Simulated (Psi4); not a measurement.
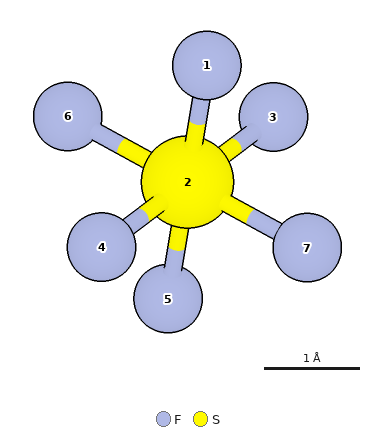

The structure (ball-and-stick view, seen at a tilt; atoms are numbered from 1 in the order of the input).

## SF₆: single-point calculation

The run: single-point calculation of SF₆, SMILES FS(F)(F)(F)(F)F. Method and program: wB97M-V/6-311+G**, RKS (Psi4 1.11).

The geometry comes from this level: PBE0-D4/def2-TZVP.

## The input (job.dat)
```
memory 1600 MB

molecule m {
  0 1
  F     -0.566040    -1.308390     0.646140
  S      0.000000     0.000000     0.000000
  F      1.164640     0.012530     1.045590
  F     -1.164600    -0.012550    -1.045640
  F      0.565990     1.308430    -0.646120
  F     -0.879260     0.858880     0.969040
  F      0.879260    -0.858900    -0.969010
  units angstrom
  symmetry c1
}

set globals {
  reference rks
  puream true
  scf_type df
  dft_radial_points 99
  dft_spherical_points 590
  d_convergence 1e-06
  e_convergence 1e-06
}

energy('wb97m-v/6-311+G**')
print_variables()
```

Machine: 1 thread of AMD EPYC (Zen 5), 16 GiB of memory available, shared host.

Command:
```bash
psi4 -i job.dat -o job.out -n 1
```

## The program's output
```
Psi4 1.11 release

   => Loading Basis Set <=

    Name: 6-311+G**
    Role: ORBITAL
    Keyword: BASIS

         ---------------------------------------------------------
                                   SCF
                              RKS Reference
                        1 Threads,   1525 MiB Core
         ---------------------------------------------------------

  ==> Geometry <==

    Molecular point group: c1
    Full point group: C1

    Geometry (in Angstrom), charge = 0, multiplicity = 1:

       Center              X                  Y                   Z               Mass
    ------------   -----------------  -----------------  -----------------  -----------------
         F           -0.566038698405    -1.308390000000     0.646140000000    18.998403162730
         S            0.000001301595     0.000000000000     0.000000000000    31.972071174400
         F            1.164641301595     0.012530000000     1.045590000000    18.998403162730
         F           -1.164598698405    -0.012550000000    -1.045640000000    18.998403162730
         F            0.565991301595     1.308430000000    -0.646120000000    18.998403162730
         F           -0.879258698405     0.858880000000     0.969040000000    18.998403162730
         F            0.879261301595    -0.858900000000    -0.969010000000    18.998403162730

  Running in c1 symmetry.

  Rotational constants: A =      0.09055  B =      0.09055  C =      0.09055 [cm^-1]
  Rotational constants: A =   2714.62848  B =   2714.62510  C =   2714.61340 [MHz]
  Nuclear repulsion =  565.564093798421709

  Charge       = 0
  Multiplicity = 1
  Electrons    = 70
  Nalpha       = 35
  Nbeta        = 35

  ==> Algorithm <==

  SCF Algorithm Type is DF.
  DIIS enabled.
  MOM disabled.
  Fractional occupation disabled.
  Guess Type is SAD.
  Energy threshold   = 1.00e-06
  Density threshold  = 1.00e-06
  Integral threshold = 1.00e-12

  ==> Primary Basis <==

  Basis Set: 6-311+G**
    Blend: 6-311+G**
    Number of shells: 74
    Number of basis functions: 162
    Number of Cartesian functions: 169
    Spherical Harmonics?: true
    Max angular momentum: 2

  ==> DFT Potential <==

   => LibXC <=

    Version 7.1.2

   => Composite Functional: WB97M-V <=

    wB97M-V Hyb-GGA Exchange-Correlation Functional

    Deriv               =              1
    GGA                 =           TRUE
    Meta                =           TRUE

    Exchange Hybrid     =           TRUE
    MP2 Hybrid          =          FALSE

   => Exchange-Correlation Functionals <=

    1.0000   wB97M-V exchange-correlation functional

   => Exact (HF) Exchange <=

    0.8500            HF,LR [omega = 0.3000]
    0.1500               HF

   => LibXC Density Thresholds  <==

    XC_HYB_MGGA_XC_WB97M_V:  1.00E-13

   => VV10 Non-Local Parameters <=

    VV10 B              =     6.0000E+00
    VV10 C              =     1.0000E-02

   => Molecular Quadrature <=

    Radial Scheme          =       TREUTLER
    Pruning Scheme         =           NONE
    Nuclear Scheme         =       TREUTLER

    Blocking Scheme        =         OCTREE
    BS radius alpha        =              1
    Pruning alpha          =              1
    Radial Points          =             99
    Spherical Points       =            590
    Total Points           =         393295
    Total Blocks           =           2823
    Max Points             =            256
    Max Functions          =            150
    Weights Tolerance      =       1.00E-15

   => Loading Basis Set <=

    Name: (6-311+G** AUX)
    Role: JKFIT
    Keyword: DF_BASIS_SCF

  ==> Integral Setup <==

  DFHelper Memory: AOs need 0.438 GiB; user supplied 0.438 GiB.
  SCF_SUBTYPE=INCORE selected. In-core MEM_DF algorithm will be used.
  Using in-core AOs.

  ==> MemDFJK: Density-Fitted J/K Matrices <==

    J tasked:                   Yes
    K tasked:                   Yes
    wK tasked:                  Yes
    Omega:                3.000E-01
    Memory [MiB]:               448
    Algorithm:                 Core
    Schwarz Cutoff:           1E-12
    Mask sparsity (%):       5.1593
    Fitting Condition:        1E-10

   => Auxiliary Basis Set <=

  Basis Set: (6-311+G** AUX)
    Blend: HEAVY-AUG-CC-PVTZ-JKFIT
    Number of shells: 222
    Number of basis functions: 770
    Number of Cartesian functions: 966
    Spherical Harmonics?: true
    Max angular momentum: 4

  Cached 20.0% of DFT collocation blocks in 0.640 [GiB].

  Minimum eigenvalue in the overlap matrix is 2.0488619205E-04.
  Reciprocal condition number of the overlap matrix is 2.2955291070E-05.
    Using symmetric orthogonalization.

  ==> Pre-Iterations <==

  SCF Guess: Superposition of Atomic Densities via on-the-fly atomic UHF (no occupation information).

   -------------------------
    Irrep   Nso     Nmo
   -------------------------
     A        162     162
   -------------------------
    Total     162     162
   -------------------------

  ==> Iterations <==

                           Total Energy        Delta E     RMS |[F,P]|

   @DF-RKS iter SAD:  -997.80323917872943   -9.97803e+02   0.00000e+00
   @DF-RKS iter   1:  -996.82265877270061    9.80580e-01   6.12446e-03 ADIIS/DIIS
   @DF-RKS iter   2:  -996.81178113719648    1.08776e-02   6.89767e-03 ADIIS/DIIS
   @DF-RKS iter   3:  -997.14985107339680   -3.38070e-01   2.76434e-04 ADIIS/DIIS
   @DF-RKS iter   4:  -997.15023391159843   -3.82838e-04   6.16386e-05 DIIS
   @DF-RKS iter   5:  -997.15027608868252   -4.21771e-05   1.62816e-05 DIIS
   @DF-RKS iter   6:  -997.15027869096446   -2.60228e-06   3.18899e-06 DIIS
   @DF-RKS iter   7:  -997.15027890122690   -2.10262e-07   4.16362e-07 DIIS
  Energy and wave function converged.

  ==> Post-Iterations <==

   Electrons on quadrature grid:
      Ntotal   =   70.0000002174 ; deviation = 2.174e-07

    Orbital Energies [Eh]
    ---------------------

    Doubly Occupied:

       1A    -89.641515     2A    -24.988093     3A    -24.988089
       4A    -24.988089     5A    -24.988085     6A    -24.988084
       7A    -24.988071     8A     -8.527913     9A     -6.438735
      10A     -6.438734    11A     -6.438734    12A     -1.581451
      13A     -1.451333    14A     -1.451330    15A     -1.451329
      16A     -1.397453    17A     -1.397451    18A     -0.968713
      19A     -0.813084    20A     -0.813083    21A     -0.813080
      22A     -0.705425    23A     -0.705423    24A     -0.705422
      25A     -0.656642    26A     -0.656640    27A     -0.606931
      28A     -0.606929    29A     -0.606928    30A     -0.604967
      31A     -0.604964    32A     -0.604963    33A     -0.562834
      34A     -0.562833    35A     -0.562832

    Virtual:

      36A      0.003879    37A      0.061592    38A      0.061593
      39A      0.061595    40A      0.071024    41A      0.195165
      42A      0.195169    43A      0.195173    44A      0.228517
      45A      0.228517    46A      0.260190    47A      0.260192
      48A      0.260193    49A      0.293450    50A      0.293452
      51A      0.293456    52A      0.315841    53A      0.333575
      54A      0.333576    55A      0.333577    56A      0.338971
      57A      0.338971    58A      0.338974    59A      0.410265
      60A      0.424142    61A      0.424142    62A      0.424144
      63A      0.508634    64A      0.508639    65A      0.522824
      66A      0.522827    67A      0.522832    68A      0.607635
      69A      0.607640    70A      0.607641    71A      0.679650
      72A      0.679658    73A      0.679669    74A      1.045845
      75A      1.045850    76A      1.070692    77A      1.271789
      78A      1.271795    79A      1.271798    80A      1.300379
      81A      1.300381    82A      1.300382    83A      1.347464
      84A      1.347475    85A      1.347484    86A      1.390488
      87A      1.390495    88A      1.444911    89A      1.570725
      90A      1.570733    91A      1.570736    92A      1.646719
      93A      1.646731    94A      1.646738    95A      1.910321
      96A      1.910332    97A      1.910357    98A      2.005693
      99A      2.005709   100A      2.289875   101A      2.289883
     102A      2.289894   103A      2.725809   104A      3.766867
     105A      3.766867   106A      3.766868   107A      3.785191
     108A      3.785192   109A      3.785192   110A      3.811296
     111A      3.811806   112A      3.811809   113A      3.813139
     114A      3.815950   115A      3.815954   116A      3.815956
     117A      3.826608   118A      3.826609   119A      3.826611
     120A      3.890123   121A      3.890125   122A      3.933841
     123A      3.933842   124A      3.933847   125A      3.936628
     126A      3.936630   127A      3.936631   128A      4.210707
     129A      4.400366   130A      4.400371   131A      4.400373
     132A      4.406839   133A      4.406848   134A      6.286945
     135A      6.286945   136A      6.286949   137A      6.336888
     138A      6.336892   139A      6.336895   140A      6.368033
     141A      6.409172   142A      6.409175   143A      6.409181
     144A      6.512987   145A      6.512990   146A      6.538909
     147A      6.538912   148A      6.538915   149A      6.640506
     150A      6.640506   151A      6.640512   152A      8.139358
     153A     17.545809   154A     17.545810   155A     17.545812
     156A     67.377117   157A     67.377119   158A     67.480737
     159A     67.480739   160A     67.480740   161A     67.616064
     162A    190.126637

    Final Occupation by Irrep:
              A
    DOCC [    35 ]
    NA   [    35 ]
    NB   [    35 ]

  @DF-RKS Final Energy:  -997.15027890122690

   => Energetics <=

    Nuclear Repulsion Energy =            565.5640937984217089
    One-Electron Energy =               -2507.2085348062428238
    Two-Electron Energy =                1010.6102396157335761
    DFT Exchange-Correlation Energy =     -66.3989504435799773
    Empirical Dispersion Energy =           0.0000000000000000
    VV10 Nonlocal Energy =                  0.2828729344406466
    Total Energy =                       -997.1502789012268977

Computation Completed

Properties will be evaluated at   0.000000,   0.000000,   0.000000 [a0]

Properties computed using the SCF density matrix

 Multipole Moments:

 ------------------------------------------------------------------------------------
     Multipole            Electronic (a.u.)      Nuclear  (a.u.)        Total (a.u.)
 ------------------------------------------------------------------------------------

 L = 1.  Multiply by 2.5417464519 to convert [e a0] to [Debye]
 Dipole X            :          0.0000099            0.0000021            0.0000120
 Dipole Y            :         -0.0000086            0.0000000           -0.0000086
 Dipole Z            :          0.0000006            0.0000000            0.0000006
 Magnitude           :                                                    0.0000148

 ------------------------------------------------------------------------------------

	total time  =         63 seconds =       1.05 minutes

  Variable Map:
  ----------------------------------------------------------------------------
  "CURRENT ENERGY"              =>    -997.150278901227
  "CURRENT REFERENCE ENERGY"    =>    -997.150278901227
  "DD SOLVATION ENERGY"         =>       0.000000000000
  "DFT FUNCTIONAL TOTAL ENERGY" =>    -997.150278901227
  "DFT TOTAL ENERGY"            =>    -997.150278901227
  "DFT VV10 ENERGY"             =>       0.282872934441
  "DFT XC ENERGY"               =>     -66.398950443580
  "GRID ELECTRONS ALPHA"        =>      35.000000108705
  "GRID ELECTRONS BETA"         =>      35.000000108705
  "GRID ELECTRONS TOTAL"        =>      70.000000217409
  "NUCLEAR REPULSION ENERGY"    =>     565.564093798422
  "ONE-ELECTRON ENERGY"         =>   -2507.208534806243
  "PCM POLARIZATION ENERGY"     =>       0.000000000000
  "PE ENERGY"                   =>       0.000000000000
  "SCF ITERATION ENERGY"        =>    -997.150278901227
  "SCF ITERATIONS"              =>       7.000000000000
  "SCF TOTAL ENERGY"            =>    -997.150278901227
  "TWO-ELECTRON ENERGY"         =>    1010.610239615734
  "XC GRID RADIAL POINTS"       =>      99.000000000000
  "XC GRID SPHERICAL POINTS"    =>     590.000000000000
  "XC GRID TOTAL POINTS"        =>  393295.000000000000

  Array Variable Map:
  ----------------------------------------------------------------------------
  "CURRENT DIPOLE"              =>       0.000011984655 ... 0.000000648248 1 by 3
  "SCF DIPOLE"                  =>       0.000011984655 ... 0.000000648248 1 by 3
  "SCF TOTAL ENERGIES"          =>    -997.803239178729 ... -997.150278901227 1 by 8

    Psi4 run time: 0:01:02.25
```

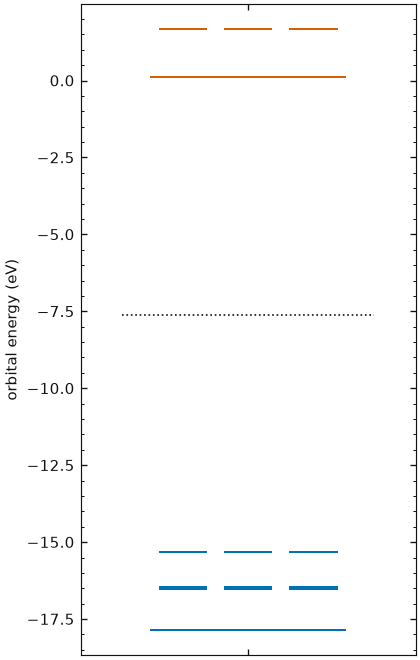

Orbital energies near the frontier; the dotted line parts filled from empty levels, and levels within 0.02 eV of each other stand side by side. Highest filled −15.32 eV, lowest empty 0.11 eV, 15.43 eV apart.

## Results in brief

```json
{"quantity": "outcome", "value": "converged"}
{"quantity": "total energy", "value": "−997.150279 hartree"}
{"quantity": "basis functions", "value": "162"}
{"quantity": "HOMO", "value": "−15.32 eV"}
{"quantity": "LUMO", "value": "0.11 eV"}
{"quantity": "dipole moment", "value": "0.00 D"}
{"quantity": "wall time", "value": "63 s"}
{"quantity": "peak memory", "value": "1.4 GiB"}
```
